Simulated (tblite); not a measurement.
# GFN2-xTB run of CH7N3Si (SMILES NC1(N)N[SiH2]1)

What is the energy difference between two shapes of CH7N3Si at GFN2-xTB? 

The results are computed with tblite 0.8.0.

17 further runs of the same task are left out: 17 set aside as unsound or not needed.

## 1. The molecule

CH7N3Si: 12 atoms, total charge 0, spin state singlet. As SMILES, `NC1(N)N[SiH2]1`. Geometry: optimised at GFN2-xTB. This is one conformer, not always the lowest.

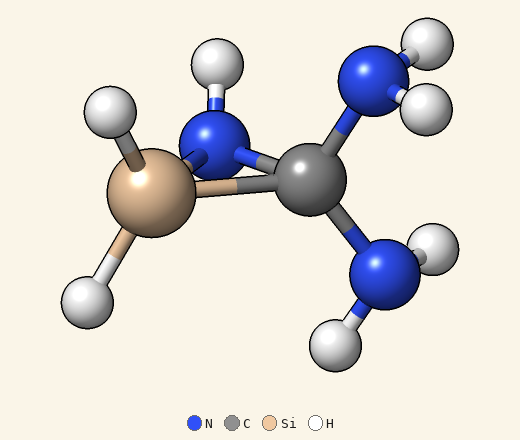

The structure, seen from a chosen angle (nitrogen blue, carbon grey, silicon light orange, hydrogen white).

## 2. Vibrational wavenumbers at GFN2-xTB

Input file start.xyz:

```xyz
12
start geometry
N     -0.705587     1.351372    -0.203937
C      0.058428     0.190876     0.140180
N      1.186070     0.472455     0.979717
N      0.329806    -0.711505    -1.003756
Si    -0.854356    -1.440141     0.023222
H     -0.138629     2.007554    -0.739214
H     -0.997570     1.826175     0.642776
H      1.618611    -0.390067     1.286696
H      1.889915     1.001166     0.465401
H      0.258252    -0.343916    -1.940167
H     -2.276444    -1.389129    -0.252676
H     -0.291894    -2.630039     0.635657
```

Input file job.py:

```python
import json
import numpy as np
from tblite.interface import Calculator
from tblite.interface import symbols_to_numbers
from ase.data import atomic_masses

symbols = list(map(str, np.loadtxt("start.xyz", skiprows=2, usecols=0, dtype=str, ndmin=1)))
numbers = np.array(symbols_to_numbers(symbols))
positions = np.loadtxt("start.xyz", skiprows=2, usecols=(1, 2, 3), ndmin=2) / 0.52917721

tb = Calculator("GFN2-xTB", numbers, positions, charge=0, uhf=0)
tb.set("verbosity", 0)
tb.set("accuracy", 0.01)
wfn = tb.singlepoint()
h = 0.005  # bohr
n = positions.size
H, D = np.zeros((n, n)), np.zeros((n, 3))
for a in range(n):
    g, d = [], []
    for sign in (1, -1):
        x = positions.ravel().copy()
        x[a] += sign * h
        tb.update(x.reshape(-1, 3))
        y = tb.singlepoint()
        g.append(y.get('gradient').ravel())
        d.append(y.get('dipole'))
    H[a], D[a] = (g[0] - g[1]) / (2 * h), (d[0] - d[1]) / (2 * h)
mass = np.repeat(atomic_masses[numbers], 3)
H = (H + H.T) / 2 / np.sqrt(np.outer(mass, mass))
# project out translations and rotations
com = positions - atomic_masses[numbers] @ positions / atomic_masses[numbers].sum()
T = [np.tile(v, len(numbers)) for v in np.eye(3)] + [np.cross(com, v).ravel() for v in np.eye(3)]
U, sv, _ = np.linalg.svd((np.array(T) * np.sqrt(mass)).T)
Q = U[:, (sv > 1e-3 * sv.max()).sum():]
w, V = np.linalg.eigh(Q.T @ H @ Q)
freq = np.sign(w) * np.sqrt(np.abs(w)) * 5140.487
inten = (((Q @ V).T / np.sqrt(mass)) @ D) ** 2
inten = inten.sum(axis=1) * 974.88
print(f"E = {wfn.get('energy'):.8f} Eh, max gradient {np.abs(wfn.get('gradient')).max():.2e} Eh/bohr")
print("mode   frequency/cm^-1   IR/(km/mol)")
for i, (v, s) in enumerate(zip(freq, inten), 1):
    print(f"{i:4d} {v:14.2f} {s:14.3f}")
zpe = freq[freq > 0].sum() / 2 / 219474.63
print(f"imaginary modes: {(freq < -10).sum()}, zero-point energy {zpe:.6f} Eh = {zpe * 27.211386:.4f} eV")
out = {k: np.asarray(wfn.get(k)).tolist() for k in ("energy", "gradient", "charges", "dipole", "orbital-energies", "orbital-occupations")}
out.update(symbols=symbols, positions=(positions * 0.529177210903).tolist(), frequencies=freq.tolist(), intensities=inten.tolist(), zpe=zpe)
json.dump(out, open("results.json", "w"))
```

Started as:

```
python job.py
```

The log of the run:

```text
E = -16.15556365 Eh, max gradient 2.60e-05 Eh/bohr
mode   frequency/cm^-1   IR/(km/mol)
   1         199.23          5.514
   2         219.45         22.044
   3         232.59         62.608
   4         335.45         31.951
   5         356.51          7.859
   6         410.84         29.432
   7         445.21         20.785
   8         500.50         68.479
   9         553.54         66.191
  10         597.16        114.774
  11         679.52         46.994
  12         724.59        183.080
  13         768.58         26.952
  14         906.98         60.869
  15         949.91        130.657
  16         959.30        199.216
  17        1050.76         35.742
  18        1073.99         32.081
  19        1165.25         83.727
  20        1189.22        116.880
  21        1305.00        102.643
  22        1552.84         29.983
  23        1556.13         24.279
  24        2350.85        366.195
  25        2370.35        256.700
  26        3309.13         38.374
  27        3317.18         31.694
  28        3414.55          0.857
  29        3425.75         10.417
  30        3432.06          7.205
imaginary modes: 0, zero-point energy 0.089651 Eh = 2.4395 eV
```

Wall time 1.1 s (1 thread of Intel Xeon at 2.50GHz (Skylake/Cascade Lake), shared host).

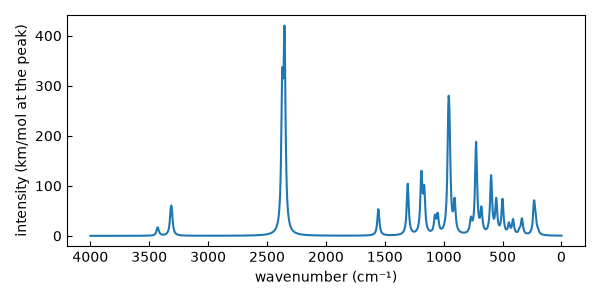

Harmonic infrared spectrum, unscaled, lines broadened by 10 cm⁻¹.

## 3. The distorted shape: energy and gradient at GFN2-xTB

Input file start.xyz:

```xyz
12
start geometry
N     -0.657561     1.268702    -0.343977
C      0.127339     0.120002     0.006023
N      1.228739     0.403102     0.878023
N      0.402839    -0.756998    -1.170177
Si    -0.750761    -1.499298    -0.108677
H     -0.099461     1.915402    -0.897777
H     -0.967600     1.834500     0.625700
H      1.654039    -0.450198     1.217923
H      1.950439     0.909002     0.367923
H      0.128039    -0.364298    -2.062177
H     -2.197061    -1.500398    -0.421277
H     -0.297561    -2.746498     0.551123
```

Input file script.py:

```python
import json
import numpy as np
from tblite.interface import Calculator
from tblite.interface import symbols_to_numbers

symbols = list(map(str, np.loadtxt("start.xyz", skiprows=2, usecols=0, dtype=str, ndmin=1)))
numbers = np.array(symbols_to_numbers(symbols))
positions = np.loadtxt("start.xyz", skiprows=2, usecols=(1, 2, 3), ndmin=2) / 0.52917721

calc = Calculator("GFN2-xTB", numbers, positions, charge=0, uhf=0)
calc.set("verbosity", 0)
calc.set("accuracy", 0.1)
calc.add("spin-polarization", 1.0)
result = calc.singlepoint()

print(f"total energy: {result.get('energy') * 27.211386:.8f} eV")
eps = np.atleast_2d(result.get("orbital-energies")) * 27.211386
occ = np.atleast_2d(result.get("orbital-occupations"))
filled = occ.sum(axis=0) if eps.shape[0] == 1 else occ[0]
homo = np.nonzero(filled > 0.5)[0].max()
print(f"HOMO {eps[0, homo]:.4f} eV")
if homo + 1 < eps.shape[1]:
    print(f"LUMO {eps[0, homo + 1]:.4f} eV, gap {eps[0, homo + 1] - eps[0, homo]:.4f} eV")
mu = result.get("dipole") * 2.541746
print(f"|mu|: {np.linalg.norm(mu):.4f} D, components " + " ".join(f"{c:.4f}" for c in mu))
q = result.get("charges")
g = result.get("gradient")
print("atom     charge      dE/dx        dE/dy        dE/dz   (Eh/bohr)")
for i, s in enumerate(symbols):
    print(f"{s:<2}{i + 1:<3} {q[i]:9.4f} {g[i, 0]:12.7f} {g[i, 1]:12.7f} {g[i, 2]:12.7f}")
print(f"gradient norm {np.linalg.norm(g):.6f} Eh/bohr")
out = {k: np.asarray(result.get(k)).tolist() for k in ("energy", "gradient", "charges", "dipole", "orbital-energies", "orbital-occupations")}
out.update(symbols=symbols, positions=(positions * 0.529177210903).tolist())
json.dump(out, open("results.json", "w"))
```

Started as:

```
python script.py
```

The log of the run:

```text
total energy: -439.22037007 eV
HOMO -9.3053 eV
LUMO -5.3784 eV, gap 3.9270 eV
|mu|: 0.5229 D, components 0.3626 0.3155 -0.2059
atom     charge      dE/dx        dE/dy        dE/dz   (Eh/bohr)
N 1     -0.3431    0.0171345   -0.0275672   -0.0542524
C 2      0.1177    0.0011255   -0.0106717   -0.0058672
N 3     -0.3657   -0.0010492   -0.0002547    0.0055492
N 4     -0.3881    0.0008974   -0.0015693    0.0018312
Si5      0.4454    0.0184563    0.0217621   -0.0046959
H 6      0.1436    0.0004412   -0.0027496   -0.0028392
H 7      0.1230   -0.0210360    0.0330207    0.0578335
H 8      0.1435    0.0010009    0.0011060   -0.0001109
H 9      0.1440   -0.0011772   -0.0018085   -0.0005129
H 10     0.1403   -0.0047955    0.0006894   -0.0008005
H 11    -0.0777   -0.0100757   -0.0018295   -0.0016287
H 12    -0.0828   -0.0009222   -0.0101278    0.0054939
gradient norm 0.100931 Eh/bohr
```

Wall time 0.3 s (1 thread of Intel Xeon at 2.50GHz (Skylake/Cascade Lake), shared host).

## 4. What came out

At GFN2-xTB:

```
                                 quantity         value
                first shape: total energy  -16.15556 Eh
               first shape: dipole moment        0.34 D
                 first shape: HOMO energy      -9.26 eV
                 first shape: LUMO energy      -5.44 eV
               first shape: HOMO–LUMO gap       3.82 eV
    first shape: largest force on an atom    0.002 eV/Å
  first shape: lowest harmonic wavenumber      199 cm⁻¹
 first shape: highest harmonic wavenumber     3432 cm⁻¹
           first shape: zero-point energy  235.4 kJ/mol
            distorted shape: total energy  -16.14105 Eh
           distorted shape: dipole moment        0.52 D
             distorted shape: HOMO energy      -9.31 eV
             distorted shape: LUMO energy      -5.38 eV
           distorted shape: HOMO–LUMO gap       3.93 eV
distorted shape: largest force on an atom    3.591 eV/Å
   energy change with the atoms displaced      0.395 eV
```

**Reading.** With the atoms displaced the energy rises by 0.39 eV (38.1 kJ/mol). All 30 modes (first shape) are real, so the shape is a minimum at this level. Mulliken charges (first shape) run from -0.38 on N4 to +0.44 on Si5.
